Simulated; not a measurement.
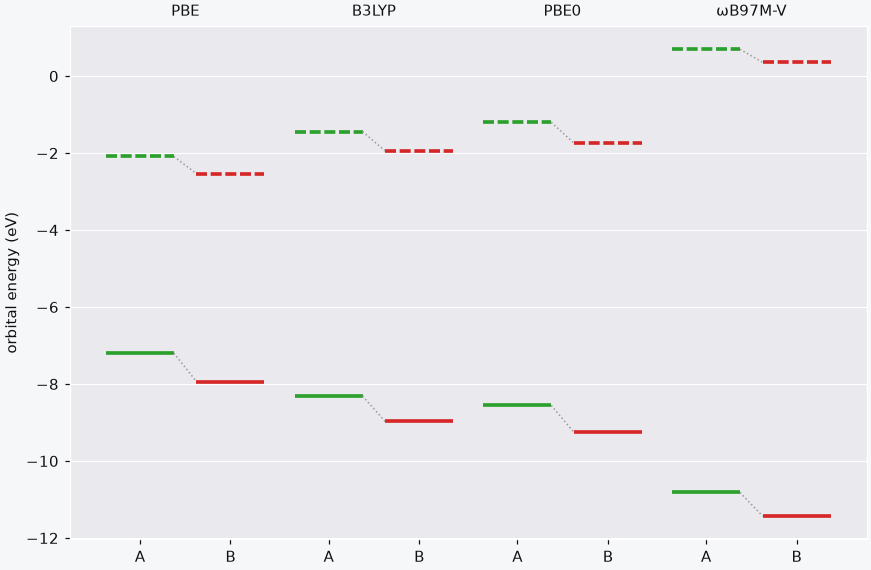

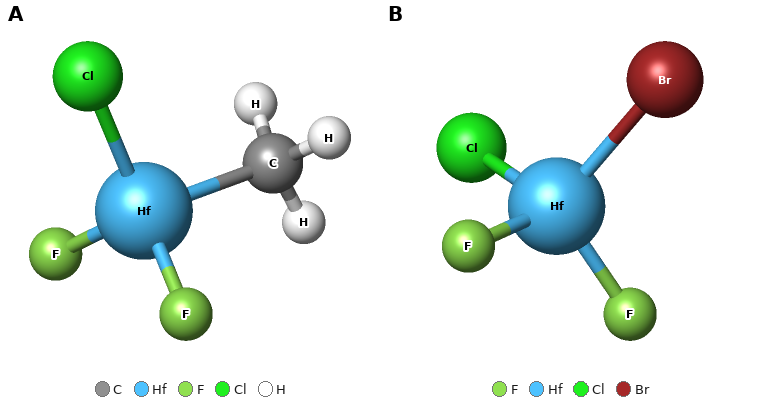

One change: A, CH₃ClF₂Hf (SMILES [CH3][Hf]([F])([F])[Cl]), becomes B, HfBrClF₂ (SMILES [F][Hf]([F])([Cl])[Br]). CH₃ on Hf is replaced by Br. HOMO (solid) and LUMO (dashed) computed in def2-TZVPP at PBE0-D4/def2-TZVP geometries, both minima by their frequencies, gas phase. Empty levels above zero depend strongly on the basis.

### What does the change do to HOMO and LUMO?

PBE: the HOMO falls by 0.74 eV, the LUMO falls by 0.45 eV, and the separation goes from 5.11 to 5.40 eV. B3LYP: the HOMO falls by 0.66 eV, the LUMO falls by 0.51 eV, and the separation goes from 6.87 to 7.03 eV. PBE0: the HOMO falls by 0.70 eV, the LUMO falls by 0.54 eV, and the separation goes from 7.35 to 7.51 eV. ωB97M-V: the HOMO falls by 0.62 eV, the LUMO falls by 0.34 eV, and the separation goes from 11.51 to 11.79 eV.

### Do the functionals agree on the effect?

They agree on the direction for both levels; the HOMO shift lies between −0.74 and −0.62 eV and the LUMO shift between −0.54 and −0.34 eV, while the separations themselves differ by up to 6.4 eV between functionals.

Note: core potentials past krypton; spin-orbit coupling is left out, and with Hf it can shift these values.
